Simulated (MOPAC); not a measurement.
**Geometry relaxation, with input and output: CH$_{2}$NOSi (part 1 of 2)**

The run: geometry relaxation of CH$_{2}$NOSi, multiplicity 2, SMILES O=C=N[SiH2]. Method and program: PM6-D3, unrestricted, dispersion D3 (MOPAC 23.2.5).

The atoms were displaced at random from an optimised geometry.

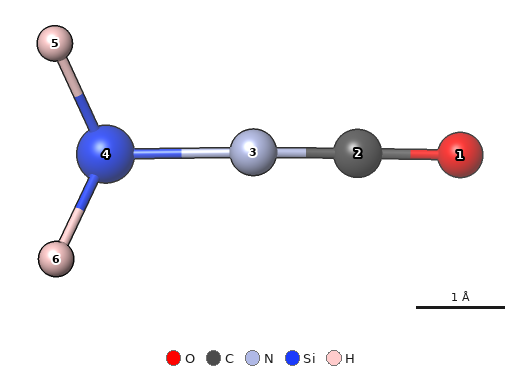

Figure 1. The structure as given in the input (ball-and-stick view, seen at a tilt; atoms are numbered from 1 in the order of the input).

### Results in brief

```csv
quantity,value
outcome,converged
total energy,−25.448644 hartree
dispersion energy,−0.000902 hartree
heat of formation,−4.67 kcal/mol
basis functions,23
largest force,0.002 eV/Å
⟨S²⟩,0.752
dipole moment,1.71 D
hardware,"1 thread of Intel Xeon (Granite Rapids), 64 GiB of memory available, shared host"
peak memory,0.07 GiB
```

### Remarks

Notes on the run: HEAT OF FORMATION IS ESSENTIALLY STATIONARY. MOPAC's energies along a path are heats of formation.

### Input (ch2nosi.mop)
```
UHF DISP BONDS MULLIK GNORM=0.05 EF CYCLES=300 DOUBLET PM6-D3 AUX(PRECISION=6) THREADS=1
CH2NOSi optimise

O      1.090748 +1    -2.037407 +1     1.612113 +1
C      0.656436 +1    -1.172989 +1     0.936738 +1
N      0.223477 +1    -0.274891 +1     0.264574 +1
Si    -0.676280 +1     0.600337 +1    -0.875258 +1
H      0.258371 +1     1.223536 +1    -1.850071 +1
H     -1.480375 +1     1.624962 +1    -0.163401 +1
```

Command:
```bash
mopac ch2nosi.mop
```

### The program's output
```
MOPAC v23.2.5
PM6-D3 CALCULATION RESULTS

 *  PM6-D3     - CORRECT DISPERSION USING D3 METHOD
 *  DOUBLET    - SPIN STATE DEFINED AS A DOUBLET
 *  UHF        - UNRESTRICTED HARTREE-FOCK CALCULATION
 *  EF         - USE EF ROUTINE FOR MINIMUM SEARCH
 *  THREADS=1  - MULTI-THREADING NOT USED
 *  CYCLES=    - DO A MAXIMUM OF 300 STEPS
 *  GNORM      - EXIT WHEN GRADIENT NORM DROPS BELOW 0.050
 *  AUX        - OUTPUT AUXILIARY INFORMATION
 *  DISP       - PRINT DISPERSION AND HYDROGEN BOND ENERGIES
 *  BONDS      - FINAL BOND-ORDER MATRIX TO BE PRINTED
 *  MULLIK     - THE MULLIKEN ANALYSIS TO BE PERFORMED
UHF DISP BONDS MULLIK GNORM=0.05 EF CYCLES=300 DOUBLET PM6-D3 AUX(PRECISION=6) THREADS=1
 CH2NOSi optimise

   ATOM   CHEMICAL          X               Y               Z
  NUMBER   SYMBOL      (ANGSTROMS)     (ANGSTROMS)     (ANGSTROMS)

     1       O          1.09074800  *  -2.03740700  *   1.61211300  *
     2       C          0.65643600  *  -1.17298900  *   0.93673800  *
     3       N          0.22347700  *  -0.27489100  *   0.26457400  *
     4      Si         -0.67628000  *   0.60033700  *  -0.87525800  *
     5       H          0.25837100  *   1.22353600  *  -1.85007100  *
     6       H         -1.48037500  *   1.62496200  *  -0.16340100  *

          CARTESIAN COORDINATES

    NO.       ATOM           X           Y           Z

     1         O          1.0907     -2.0374      1.6121
     2         C          0.6564     -1.1730      0.9367
     3         N          0.2235     -0.2749      0.2646
     4        Si         -0.6763      0.6003     -0.8753
     5         H          0.2584      1.2235     -1.8501
     6         H         -1.4804      1.6250     -0.1634

           Empirical Formula: C H2 N O Si  =     6 atoms

      MOLECULAR POINT GROUP   :   Cs

 DOUBLET STATE CALCULATION

          UHF CALCULATION, NO. OF ALPHA ELECTRONS =   11
                           NO. OF BETA  ELECTRONS =   10

          Geometry optimization using EF

          DIAGONAL MATRIX USED AS START HESSIAN
```

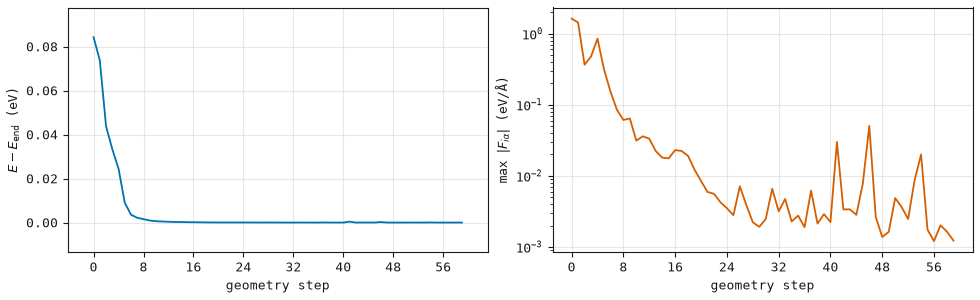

Figure 2. Progress of the relaxation, step by step (steps are counted from 0).

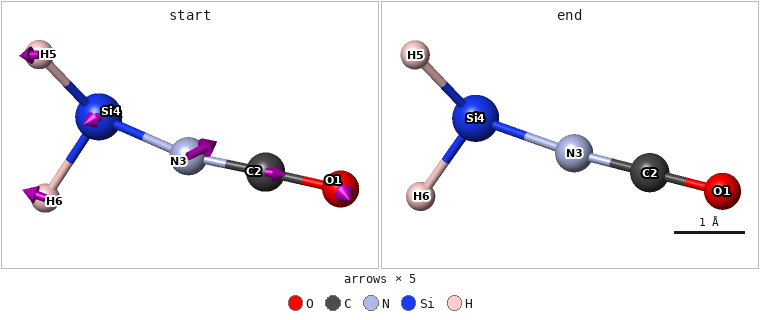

Figure 3. Before (left) and after (right) the relaxation, at one scale (ball-and-stick view, seen at a tilt). The pink arrows give the displacements, magnified 5 times. The energy falls by 0.084 eV in 59 geometry steps. Largest force component: 1.6 eV/Å at the start, 0.0012 eV/Å at the end. N3 moves most after the best rigid fit: 0.11 Å. By element the largest moves are N 0.11 Å, O 0.08 Å, H 0.07 Å, C 0.06 Å, Si 0.06 Å. Distances before and after: N3–Si4 1.696 → 1.724 Å, C2–N3 1.202 → 1.220 Å, Si4–H5 1.487 → 1.477 Å, Si4–H6 1.484 → 1.477 Å. Among the angles that change: C2–N3–Si4 162.3° → 172.4°, N3–Si4–H5 108.9° → 113.7°. (Atoms are counted from 1 in the order of the input.)

```
 CYCLE:     1 TIME:   0.008 TIME LEFT:  2.00D  GRAD.:    62.762 HEAT: -2.730680
 CYCLE:     2 TIME:   0.008 TIME LEFT:  2.00D  GRAD.:    67.660 HEAT: -2.973874
 CYCLE:     3 TIME:   0.004 TIME LEFT:  2.00D  GRAD.:    14.754 HEAT: -3.665276
 CYCLE:     4 TIME:   0.000 TIME LEFT:  2.00D  GRAD.:    24.530 HEAT: -3.904458
 CYCLE:     5 TIME:   0.004 TIME LEFT:  2.00D  GRAD.:    35.383 HEAT: -4.108919
 CYCLE:     6 TIME:   0.004 TIME LEFT:  2.00D  GRAD.:    13.172 HEAT: -4.467260
 CYCLE:     7 TIME:   0.004 TIME LEFT:  2.00D  GRAD.:     7.738 HEAT: -4.592246
 CYCLE:     8 TIME:   0.000 TIME LEFT:  2.00D  GRAD.:     4.914 HEAT: -4.624285
 CYCLE:     9 TIME:   0.004 TIME LEFT:  2.00D  GRAD.:     2.790 HEAT: -4.638297
 CYCLE:    10 TIME:   0.004 TIME LEFT:  2.00D  GRAD.:     2.600 HEAT: -4.652699
 CYCLE:    11 TIME:   0.000 TIME LEFT:  2.00D  GRAD.:     1.684 HEAT: -4.659993
 CYCLE:    12 TIME:   0.004 TIME LEFT:  2.00D  GRAD.:     1.121 HEAT: -4.663034
 CYCLE:    13 TIME:   0.000 TIME LEFT:  2.00D  GRAD.:     1.196 HEAT: -4.665770
 CYCLE:    14 TIME:   0.004 TIME LEFT:  2.00D  GRAD.:     1.080 HEAT: -4.667658
 CYCLE:    15 TIME:   0.004 TIME LEFT:  2.00D  GRAD.:     0.785 HEAT: -4.668937
 CYCLE:    16 TIME:   0.004 TIME LEFT:  2.00D  GRAD.:     0.852 HEAT: -4.669770
 CYCLE:    17 TIME:   0.000 TIME LEFT:  2.00D  GRAD.:     1.105 HEAT: -4.670739
 CYCLE:    18 TIME:   0.004 TIME LEFT:  2.00D  GRAD.:     1.074 HEAT: -4.671627
 CYCLE:    19 TIME:   0.004 TIME LEFT:  2.00D  GRAD.:     0.714 HEAT: -4.672390
 CYCLE:    20 TIME:   0.004 TIME LEFT:  2.00D  GRAD.:     0.474 HEAT: -4.672955
 CYCLE:    21 TIME:   0.004 TIME LEFT:  2.00D  GRAD.:     0.432 HEAT: -4.673374
 CYCLE:    22 TIME:   0.000 TIME LEFT:  2.00D  GRAD.:     0.317 HEAT: -4.673486
 CYCLE:    23 TIME:   0.004 TIME LEFT:  2.00D  GRAD.:     0.212 HEAT: -4.673381
 CYCLE:    24 TIME:   0.000 TIME LEFT:  2.00D  GRAD.:     0.169 HEAT: -4.673358
 CYCLE:    25 TIME:   0.004 TIME LEFT:  2.00D  GRAD.:     0.177 HEAT: -4.673378
 CYCLE:    26 TIME:   0.004 TIME LEFT:  2.00D  GRAD.:     0.146 HEAT: -4.673441
 CYCLE:    27 TIME:   0.000 TIME LEFT:  2.00D  GRAD.:     0.335 HEAT: -4.673674
 CYCLE:    28 TIME:   0.004 TIME LEFT:  2.00D  GRAD.:     0.181 HEAT: -4.673742
 CYCLE:    29 TIME:   0.004 TIME LEFT:  2.00D  GRAD.:     0.117 HEAT: -4.673569
 CYCLE:    30 TIME:   0.004 TIME LEFT:  2.00D  GRAD.:     0.108 HEAT: -4.673747
 CYCLE:    31 TIME:   0.004 TIME LEFT:  2.00D  GRAD.:     0.095 HEAT: -4.673930
 CYCLE:    32 TIME:   0.004 TIME LEFT:  2.00D  GRAD.:     0.324 HEAT: -4.674123
 CYCLE:    33 TIME:   0.004 TIME LEFT:  2.00D  GRAD.:     0.128 HEAT: -4.674158
 CYCLE:    34 TIME:   0.000 TIME LEFT:  2.00D  GRAD.:     0.225 HEAT: -4.673679
 CYCLE:    35 TIME:   0.004 TIME LEFT:  2.00D  GRAD.:     0.082 HEAT: -4.674050
 CYCLE:    36 TIME:   0.004 TIME LEFT:  2.00D  GRAD.:     0.131 HEAT: -4.674153
 CYCLE:    37 TIME:   0.000 TIME LEFT:  2.00D  GRAD.:     0.070 HEAT: -4.674121
 CYCLE:    38 TIME:   0.004 TIME LEFT:  2.00D  GRAD.:     0.274 HEAT: -4.673357
 CYCLE:    39 TIME:   0.000 TIME LEFT:  2.00D  GRAD.:     0.082 HEAT: -4.674032
 CYCLE:    40 TIME:   0.004 TIME LEFT:  2.00D  GRAD.:     0.139 HEAT: -4.674127
 CYCLE:    41 TIME:   0.004 TIME LEFT:  2.00D  GRAD.:     0.079 HEAT: -4.674127
 CYCLE:    42 TIME:   0.004 TIME LEFT:  2.00D  GRAD.:     1.433 HEAT: -4.664442
 CYCLE:    43 TIME:   0.004 TIME LEFT:  2.00D  GRAD.:     0.117 HEAT: -4.674115
 CYCLE:    44 TIME:   0.000 TIME LEFT:  2.00D  GRAD.:     0.155 HEAT: -4.673621
 CYCLE:    45 TIME:   0.004 TIME LEFT:  2.00D  GRAD.:     0.137 HEAT: -4.673853
 CYCLE:    46 TIME:   0.004 TIME LEFT:  2.00D  GRAD.:     0.364 HEAT: -4.673832
 CYCLE:    47 TIME:   0.000 TIME LEFT:  2.00D  GRAD.:     1.801 HEAT: -4.669034
 CYCLE:    48 TIME:   0.004 TIME LEFT:  2.00D  GRAD.:     0.115 HEAT: -4.674084
 CYCLE:    49 TIME:   0.004 TIME LEFT:  2.00D  GRAD.:     0.063 HEAT: -4.674178
 CYCLE:    50 TIME:   0.004 TIME LEFT:  2.00D  GRAD.:     0.072 HEAT: -4.674165
 CYCLE:    51 TIME:   0.000 TIME LEFT:  2.00D  GRAD.:     0.274 HEAT: -4.674099
 CYCLE:    52 TIME:   0.004 TIME LEFT:  2.00D  GRAD.:     0.170 HEAT: -4.673849
 CYCLE:    53 TIME:   0.004 TIME LEFT:  2.00D  GRAD.:     0.094 HEAT: -4.674021
 CYCLE:    54 TIME:   0.004 TIME LEFT:  2.00D  GRAD.:     0.424 HEAT: -4.674009
 CYCLE:    55 TIME:   0.004 TIME LEFT:  2.00D  GRAD.:     0.885 HEAT: -4.673295
 CYCLE:    56 TIME:   0.000 TIME LEFT:  2.00D  GRAD.:     0.076 HEAT: -4.674115
 CYCLE:    57 TIME:   0.004 TIME LEFT:  2.00D  GRAD.:     0.056 HEAT: -4.674138
 CYCLE:    58 TIME:   0.004 TIME LEFT:  2.00D  GRAD.:     0.088 HEAT: -4.674126
 CYCLE:    59 TIME:   0.000 TIME LEFT:  2.00D  GRAD.:     0.066 HEAT: -4.674129
 CYCLE:    60 TIME:   0.004 TIME LEFT:  2.00D  GRAD.:     0.065 HEAT: -4.674124

 HEAT OF FORMATION IS ESSENTIALLY STATIONARY

 -------------------------------------------------------------------------------
 UHF DISP BONDS MULLIK GNORM=0.05 EF CYCLES=300 DOUBLET PM6-D3 AUX(PRECISION=6) THREADS=1
 CH2NOSi optimise

     GEOMETRY OPTIMISED USING EIGENVECTOR FOLLOWING (EF).
     SCF FIELD WAS ACHIEVED

                              PM6-D3 CALCULATION

          FINAL HEAT OF FORMATION =         -4.67412 KCAL/MOL =     -19.55654 KJ/MOL

          TOTAL ENERGY            =     -15969.26531 KCAL/MOL = ELECTRONIC ENERGY + CORE-CORE REPULSION
          ENERGY OF ATOMS         =      15965.15701 KCAL/MOL
                              SUM =         -4.10830 KCAL/MOL
          DISPERSION ENERGY       =         -0.56582 KCAL/MOL
                              SUM =         -4.67412 KCAL/MOL = FINAL HEAT OF FORMATION

          TOTAL ENERGY            =       -692.49289 EV
          ELECTRONIC ENERGY       =      -1691.55975 EV
          CORE-CORE REPULSION     =        999.06686 EV
          COSMO AREA              =        113.60 SQUARE ANGSTROMS
          COSMO VOLUME            =         98.80 CUBIC ANGSTROMS

          GRADIENT NORM           =          0.06463          =       0.02639 PER ATOM
          IONIZATION POTENTIAL    =          7.222736 EV
          ALPHA SOMO LUMO (EV)    =         -7.223 -0.735
          BETA  SOMO LUMO (EV)    =        -10.904 -1.228
          NO. OF ALPHA ELECTRONS  =         11
          NO. OF BETA  ELECTRONS  =         10
          MOLECULAR WEIGHT        =         72.1184         POINT GROUP:  Cs

          MOLECULAR DIMENSIONS (Angstroms)

            Atom       Atom       Distance
            H     5    O     1     4.93350
            H     6    O     1     2.35011
           Si     4    H     6     0.47328

          SCF CALCULATIONS        =         65

          WALL-CLOCK TIME         =      0.188 SECONDS
          COMPUTATION TIME        =      0.127 SECONDS

   ATOM   CHEMICAL          X               Y               Z
  NUMBER   SYMBOL      (ANGSTROMS)     (ANGSTROMS)     (ANGSTROMS)

     1       O          1.14038695  *  -2.02735097  *   1.65487596  *
     2       C          0.66225481  *  -1.21183027  *   0.95697789  *
     3       N          0.16505208  *  -0.36550977  *   0.23163563  *
     4      Si         -0.66416671  *   0.65970042  *  -0.87890355  *
     5       H          0.21893355  *   1.28322475  *  -1.88495946  *
     6       H         -1.50494043  *   1.68373920  *  -0.22672569  *

                             CARTESIAN COORDINATES

   1    O        1.140386947    -2.027350966     1.654875957
   2    C        0.662254807    -1.211830274     0.956977891
   3    N        0.165052082    -0.365509772     0.231635633
   4   Si       -0.664166712     0.659700424    -0.878903554
   5    H        0.218933545     1.283224752    -1.884959464
   6    H       -1.504940430     1.683739197    -0.226725685

           Empirical Formula: C H2 N O Si  =     6 atoms

      MOLECULAR POINT GROUP   :   Cs

          ALPHA EIGENVALUES
 -33.72386 -32.75879 -21.56957 -17.71169 -16.78806 -16.76702 -15.02206 -12.39947
 -11.69920 -11.08515  -7.22274  -0.73511   0.11955   0.17129   0.82913   0.86601
   1.37016   2.54931   2.57136   3.34068   3.99626   4.27818   5.47122

           BETA EIGENVALUES
 -33.65008 -32.70806 -21.38250 -17.49013 -16.73727 -16.68423 -14.73262 -12.18092
 -11.56244 -10.90424  -1.22782  -0.41354   0.20998   0.37527   0.93723   1.13592
   1.57264   2.64001   2.64685   3.53157   4.17937   4.55772   5.57765

              NET ATOMIC CHARGES AND DIPOLE CONTRIBUTIONS
```
